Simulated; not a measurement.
System: the neutral fermium atom, configuration [Rn] 5f12 7s2 (high spin). It is put inside a hard spherical wall of varying radius. Theory: scalar-relativistic Kohn-Sham, PBEsol, spin-polarised, spherical densities, point nucleus (computed with the in-house radial solver). Wanted, and plotted below: the pressure on the wall (left axis) and the energy above the free species (right axis).

The pressure grows from 0.036 GPa at 10 bohr through 420 GPa at 3.5 bohr to 270000 GPa at 1.5 bohr, and the energy above the free species from 0.0414 eV through 40.9 eV to 2411 eV. The pressure is −dE/dV with V = 4πR³/3.

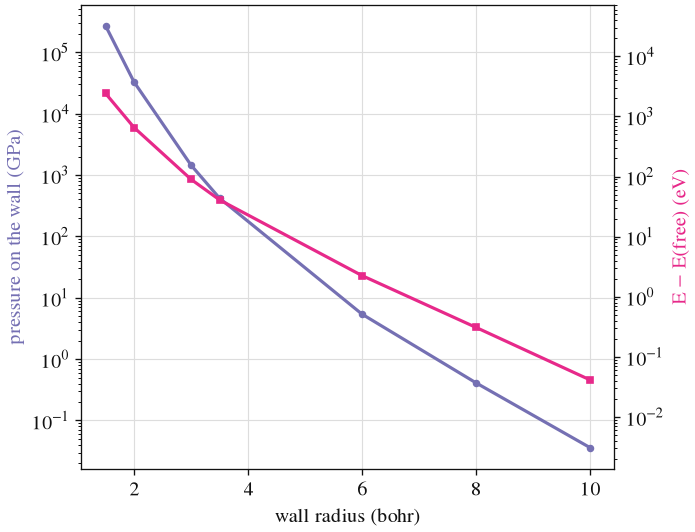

Run times: 9 timed runs behind this took 0.33 to 0.43 s of wall time each (median 0.39 s), on one thread (processor not recorded).
